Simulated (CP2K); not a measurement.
# PM6 run of C2H4F2OSi (SMILES FC1C[SiH](F)O1)

Aim: the vertical ionisation energy of C2H4F2OSi at PM6, from 2 runs. 

The calculation is run with CP2K 2026.2.

3 further runs of the same task are left out: 1 that didn't finish, 2 set aside as unsound or not needed.

### Step 1. Starting point

C2H4F2OSi has 10 atoms, charge 0, and is taken as a singlet. SMILES: `FC1C[SiH](F)O1`. Geometry: relaxed at GFN2-xTB.

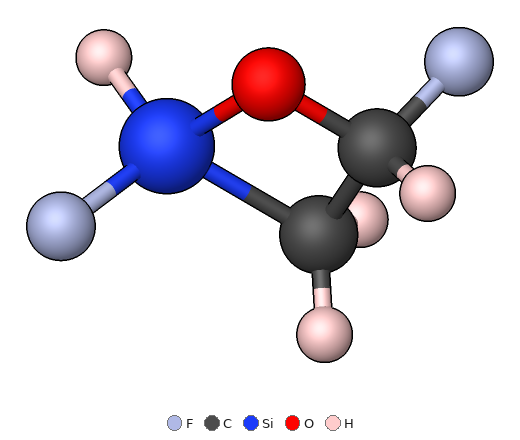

The structure, seen from a chosen angle (fluorine light blue, carbon dark grey, silicon blue, oxygen red, hydrogen pink).

### Step 2. Energy and forces at PM6

job.inp

```
&GLOBAL
  PROJECT job
  RUN_TYPE ENERGY_FORCE
  PRINT_LEVEL MEDIUM
&END GLOBAL

&FORCE_EVAL
  METHOD Quickstep
  &DFT
    &QS
      METHOD PM6
      EPS_DEFAULT 1.0E-10
      &SE
        &COULOMB
          CUTOFF [angstrom] 50
          RC_RANGE [angstrom] 0
        &END COULOMB
        &EXCHANGE
          CUTOFF [angstrom] 50
          RC_RANGE [angstrom] 0
        &END EXCHANGE
      &END SE
    &END QS
    &POISSON
      PERIODIC NONE
      POISSON_SOLVER ANALYTIC
    &END POISSON
    &SCF
      SCF_GUESS ATOMIC
      EPS_SCF 1.0E-07
      MAX_SCF 100
      ADDED_MOS 4
      &DIAGONALIZATION
        ALGORITHM STANDARD
      &END DIAGONALIZATION
      &MIXING
        METHOD DIRECT_P_MIXING
        ALPHA 0.4
      &END MIXING
    &END SCF
    &PRINT
      &MOMENTS
        PERIODIC F
        REFERENCE COM
        MAX_MOMENT 1
      &END MOMENTS
      &MO ON
        ENERGIES T
        OCCUPATION_NUMBERS T
        NDIGITS 6
        &EACH
          QS_SCF 0
        &END EACH
        ADD_LAST NUMERIC
      &END MO
      &HIRSHFELD OFF
      &END HIRSHFELD
    &END PRINT
  &END DFT
  &SUBSYS
    &CELL
      ABC 10.8 11.8 11.6
      PERIODIC NONE
    &END CELL
    &COORD
      F      1.523350    -1.454440    -0.409560
      C      0.991280    -0.403060     0.275280
      C     -0.507340    -0.581150     0.528410
      Si    -0.655450     0.875540    -0.689090
      F     -1.132760     2.272310    -0.065860
      O      0.989980     0.736340    -0.547130
      H      1.631120    -0.243920     1.148830
      H     -0.787150    -0.407140     1.562640
      H     -0.862970    -1.557460     0.217500
      H     -1.190060     0.762990    -2.021030
    &END COORD
    &TOPOLOGY
      &CENTER_COORDINATES
      &END CENTER_COORDINATES
    &END TOPOLOGY
  &END SUBSYS
  &PRINT
    &FORCES ON
    &END FORCES
  &END PRINT
&END FORCE_EVAL
```

Run with:

```bash
$ OMP_NUM_THREADS=1 cp2k.psmp job.inp > job.out
```

The program printed, cut to the lines that bear on the results:

```text
CP2K| version string:                                       CP2K version 2026.2
[...]
 GLOBAL| Method name                                                        CP2K
[...]
 GLOBAL| Run type                                                   ENERGY_FORCE
[...]
                             - Atoms:                                         10
[...]
                             - Spherical basis functions:                     33
[...]
 Number of electrons:                                                         36
[...]
     1 P_Mix/Diag. 0.40E+00    0.0     0.76184663       -51.9319144977 -5.19E+01
[...]
    20 DIIS/Diag.  0.86E-07    0.0     0.00000007       -59.1196965034 -1.71E-13
  *** SCF run converged in    20 steps ***
  Core-core repulsion energy [eV]:                           2975.82873376278121
  Core Hamiltonian energy [eV]:                             -2687.62759202356938
  Two-electron integral energy [eV]:                        -3793.85979355414747
  Electronic energy [eV]:                                   -4584.55748880064311
  Total energy [eV]:                                        -1608.72875503786213
  Atomic reference energy [eV]:                              1600.04130648720343
  Heat of formation [kcal/mol]:                              -200.33733871231817
[...]
 SE_DIPOLE| Moment [Debye]          1.51869544       1.15465590      -1.00678808
 SE_DIPOLE| Derivative [a.u.]       0.00000000       0.00000000       0.00000000
 ENERGY| Total FORCE_EVAL ( QS ) energy [hartree]            -59.119696503426994
 FORCES| Atomic forces [hartree/bohr]
 FORCES|   Atom     x               y               z               |f|
 FORCES|      1  3.32738192E-04  6.92970837E-03 -7.90664499E-03   1.05188691E-02
 FORCES|      2 -2.23816302E-05 -2.31035444E-02  2.52473039E-02   3.42228085E-02
 FORCES|      3 -8.55946112E-03  5.03735339E-03 -6.38044524E-03   1.18046341E-02
 FORCES|      4 -3.34606584E-02  6.19607804E-03  9.31455794E-03   3.52812703E-02
 FORCES|      5  1.86622645E-03 -1.28206960E-02 -4.98901251E-03   1.38832018E-02
 FORCES|      6  4.58789014E-02  2.13275050E-02 -2.94396413E-02   5.85357031E-02
 FORCES|      7  7.90847101E-03  3.89065292E-03  6.49177657E-03   1.09464267E-02
 FORCES|      8 -5.07678264E-03 -6.31312194E-04  6.60625133E-03   8.35552714E-03
 FORCES|      9 -9.76585339E-03 -7.27649976E-03 -1.14370458E-03   1.22322280E-02
 FORCES|     10  8.98800093E-04  4.50754668E-04  2.19955881E-03   2.41848720E-03
 FORCES| Sum     2.22044605E-16  4.11129464E-16 -1.66533454E-16
 FORCES| Total atomic force                                       4.96049024E-16
[...]
```

Run time: 0.99 s. Hardware: 1 thread of Intel Xeon 6975P-C (Granite Rapids), shared host; peak memory 0.19 GiB.

### Step 3. The doublet cation

run.inp

```
&GLOBAL
  PROJECT run
  RUN_TYPE ENERGY_FORCE
  PRINT_LEVEL MEDIUM
&END GLOBAL

&FORCE_EVAL
  METHOD Quickstep
  &DFT
    CHARGE 1
    MULTIPLICITY 2
    SPIN_POLARIZED T
    &QS
      METHOD PM6
      EPS_DEFAULT 1.0E-10
      &SE
        &COULOMB
          CUTOFF [angstrom] 50
          RC_RANGE [angstrom] 0
        &END COULOMB
        &EXCHANGE
          CUTOFF [angstrom] 50
          RC_RANGE [angstrom] 0
        &END EXCHANGE
      &END SE
    &END QS
    &POISSON
      PERIODIC NONE
      POISSON_SOLVER ANALYTIC
    &END POISSON
    &SCF
      SCF_GUESS ATOMIC
      EPS_SCF 1.0E-07
      MAX_SCF 40
      &OT
        MINIMIZER DIIS
        PRECONDITIONER FULL_ALL
      &END OT
      &OUTER_SCF
        EPS_SCF 1.0E-07
        MAX_SCF 5
      &END OUTER_SCF
    &END SCF
    &PRINT
      &MOMENTS
        PERIODIC F
        REFERENCE COM
        MAX_MOMENT 1
      &END MOMENTS
      &MO_CUBES
        NLUMO 3
        NHOMO -1
        WRITE_CUBE F
      &END MO_CUBES
      &HIRSHFELD OFF
      &END HIRSHFELD
    &END PRINT
  &END DFT
  &SUBSYS
    &CELL
      ABC 10.8 11.8 11.6
      PERIODIC NONE
    &END CELL
    &COORD
      F      1.523350    -1.454440    -0.409560
      C      0.991280    -0.403060     0.275280
      C     -0.507340    -0.581150     0.528410
      Si    -0.655450     0.875540    -0.689090
      F     -1.132760     2.272310    -0.065860
      O      0.989980     0.736340    -0.547130
      H      1.631120    -0.243920     1.148830
      H     -0.787150    -0.407140     1.562640
      H     -0.862970    -1.557460     0.217500
      H     -1.190060     0.762990    -2.021030
    &END COORD
    &TOPOLOGY
      &CENTER_COORDINATES
      &END CENTER_COORDINATES
    &END TOPOLOGY
  &END SUBSYS
  &PRINT
    &FORCES ON
    &END FORCES
  &END PRINT
&END FORCE_EVAL
```

Run with:

```bash
$ OMP_NUM_THREADS=1 cp2k.psmp -i run.inp > run.out 2>&1
```

The program printed, cut to the lines that bear on the results:

```text
CP2K| version string:                                       CP2K version 2026.2
[...]
 GLOBAL| Method name                                                        CP2K
[...]
 GLOBAL| Run type                                                   ENERGY_FORCE
[...]
                             - Atoms:                                         10
[...]
                             - Spherical basis functions:                     33
[...]
 Number of electrons:                                                         18
[...]
     1 OT DIIS     0.15E+00    0.0     0.19881901       -50.8362104195 -5.08E+01
[...]
    18 OT DIIS     0.15E+00    0.0     0.00000009       -58.7330403398 -1.73E-12
  *** SCF run converged in    18 steps ***
  Core-core repulsion energy [eV]:                           2975.82873376278121
  Core Hamiltonian energy [eV]:                             -2650.39714713233070
  Two-electron integral energy [eV]:                        -3847.27778476056483
  Electronic energy [eV]:                                   -4574.03603951261357
  Total energy [eV]:                                        -1598.20730574983190
  Atomic reference energy [eV]:                              1600.04130648720343
  Heat of formation [kcal/mol]:                                42.29306507876593
[...]
 SE_DIPOLE| Moment [Debye]          3.91623311       2.66791687      -1.41470524
 SE_DIPOLE| Derivative [a.u.]       0.00000000       0.00000000       0.00000000
 *** WARNING in qs_scf_post_se.F:140 :: Printing of MO cube files not ***
 *** implemented for Semi-Empirical method.                           ***
 ENERGY| Total FORCE_EVAL ( QS ) energy [hartree]            -58.733040339842901
[...]
```

Wall time 1.5 s (1 thread of Intel Xeon 6975P-C (Granite Rapids), shared host); peak memory 0.19 GiB.

### Step 4. Summary of results

Level: PM6.

| quantity | value |
| --- | --- |
| singlet C2H4F2OSi: total energy | -59.11970 Eh |
| singlet C2H4F2OSi: dipole moment | 2.16 D |
| singlet C2H4F2OSi: HOMO energy | -10.94 eV |
| singlet C2H4F2OSi: LUMO energy | 0.02 eV |
| singlet C2H4F2OSi: HOMO–LUMO gap | 10.96 eV |
| singlet C2H4F2OSi: heat of formation at this unrelaxed shape | -200.3 kcal/mol |
| singlet C2H4F2OSi: largest force on an atom | 3.010 eV/Å |
| doublet cation: total energy | -58.73304 Eh |
| doublet cation: heat of formation at this unrelaxed shape | 42.3 kcal/mol |
| doublet cation: largest force on an atom | 4.252 eV/Å |
| vertical ionisation energy (to the doublet cation) | 10.521 eV |

In words: The vertical ionisation energy comes to 10.52 eV (1015 kJ/mol). The largest force (singlet C2H4F2OSi) is 3.01 eV/Å: the shape isn't a stationary point for this species at this level.
